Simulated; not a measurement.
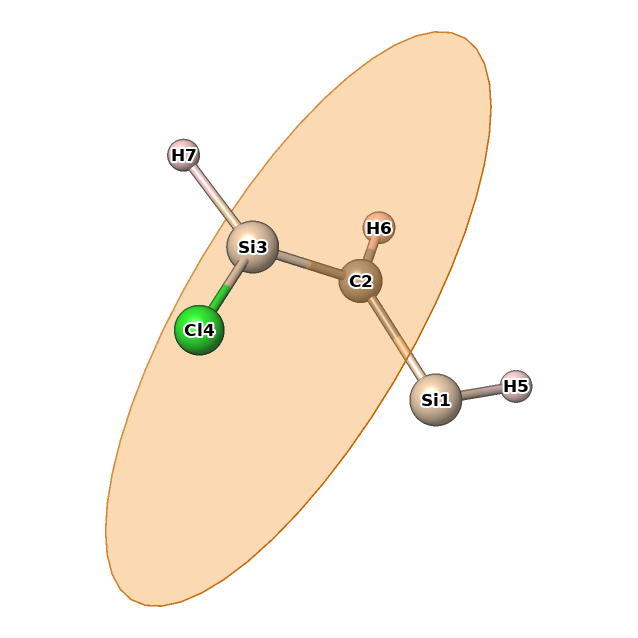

A disc through the centre of mass is drawn in. Atoms fade into the background with distance from the viewer. Computed geometry: PBE0-D4/def2-TZVP optimisation. No frequency run is at hand to confirm it as a minimum.

Is the plane of the disc a mirror plane of the structure?

Answer. No. The point group is Cs, with 1 mirror plane, and this plane isn't one of its mirror planes.

Timing: the PBE0-D4/def2-TZVP run behind this (7 atoms in its input) took 42 s (wall time) on 2 threads of Intel Xeon Platinum 8259CL. The host was shared, so the time is rough. The program was a development build.
